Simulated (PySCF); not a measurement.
# P2H2 (phosphanylidenephosphane) at SVWN5/STO-3G

Aim: the vertical ionisation energy of P2H2 (phosphanylidenephosphane) at SVWN5/STO-3G, from 2 runs. The job is set up through a Python script.

The calculation is run with PySCF 2.14.0.

## 1. The system as given

P2H2: 4 atoms, total charge 0, spin state singlet. SMILES: `P=P`. The shape is that of a GFN2-xTB optimisation.

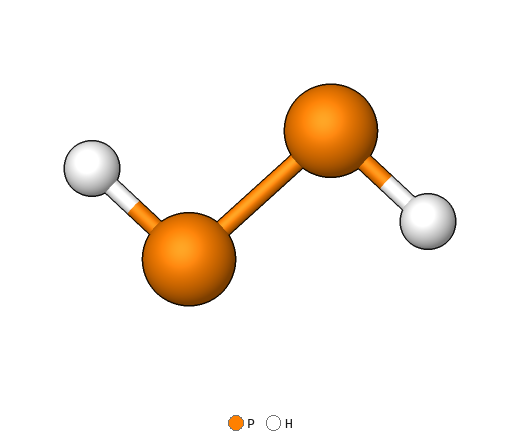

Viewed from a chosen angle; phosphorus orange, hydrogen white.

## 2. The energy at SVWN5/STO-3G

job.py

```python
# phosphanylidenephosphane
from pyscf import gto, dft

mol = gto.Mole()
mol.atom = [
    ('P', (-0.024370, -1.003630, 0.088350)),
    ('P', (0.024420, 1.003540, -0.088260)),
    ('H', (1.037260, -1.067570, 1.003320)),
    ('H', (-1.037310, 1.067660, -1.003410)),
]
mol.max_memory = 1860
mol.verbose = 3
mol.basis = 'sto-3g'
mol.charge = 0
mol.build()

mf = dft.RKS(mol)
mf.xc = 'svwn'
mf.conv_tol = 1e-10
mf.grids.level = 5
mf.kernel()
if not mf.converged:
    mf = mf.newton().run(mf.mo_coeff, mf.mo_occ)

e_final = mf.e_tot
print('E(%s) = %.9f' % ('SVWN5', e_final))
```

Run with:

```console
$ OMP_NUM_THREADS=1 python job.py
```

What it wrote:

```text
converged SCF energy = -673.531226105087
E(SVWN5) = -673.531226105
```

Wall time 0.72 s (1 thread of AMD EPYC 9R45 (Zen 5), shared host); peak memory 0.14 GiB.

## 3. The doublet cation

input.py

```python
from pyscf import gto, dft

system = gto.M(
    atom=[
    ('P', (-0.024370, -1.003630, 0.088350)),
    ('P', (0.024420, 1.003540, -0.088260)),
    ('H', (1.037260, -1.067570, 1.003320)),
    ('H', (-1.037310, 1.067660, -1.003410)),
],
    spin=1,
    verbose=3,
    max_memory=1860,
    charge=1,
    basis='sto-3g',
)

mf = dft.UKS(system, xc='svwn')
mf.conv_tol = 1e-10
mf.grids.level = 5
mf.kernel()
if not mf.converged:
    mf = mf.newton().run(mf.mo_coeff, mf.mo_occ)

e_final = mf.e_tot
print('E(%s) = %.9f' % ('SVWN5', e_final))
```

Run with:

```console
$ OMP_NUM_THREADS=1 python input.py
```

What it wrote:

```text
converged SCF energy = -673.285673739026  <S^2> = 0.75073949  2S+1 = 2.0007394
E(SVWN5) = -673.285673739
```

Wall time 1.3 s (1 thread of AMD EPYC 9R45 (Zen 5), shared host); peak memory 0.15 GiB.

## 4. Summary of results

Level: SVWN5/STO-3G.

| quantity | value |
| --- | --- |
| singlet P2H2: total energy | -673.53123 Eh |
| singlet P2H2: dipole moment | 0.00 D |
| singlet P2H2: HOMO energy | -2.44 eV |
| singlet P2H2: LUMO energy | 0.52 eV |
| singlet P2H2: HOMO–LUMO gap | 2.96 eV |
| doublet cation: total energy | -673.28567 Eh |
| doublet cation: HOMO energy (highest over α and β) | -11.46 eV |
| doublet cation: LUMO energy (lowest over α and β) | -10.87 eV |
| doublet cation: ⟨S²⟩ | 0.751 |
| vertical ionisation energy (to the doublet cation) | 6.682 eV |

What this shows: Removing an electron at fixed nuclei costs 6.68 eV (645 kJ/mol). −ε(HOMO) before ionisation, 2.44 eV, is 4.24 eV below this ionisation energy. In a minimal basis such a difference can be off by several eV, whatever the method. Mulliken charges (singlet P2H2) run from -0.07 on H3 to +0.07 on P1; they depend strongly on the basis. Mulliken charges (doublet cation) run from +0.07 on H3 to +0.43 on P1.
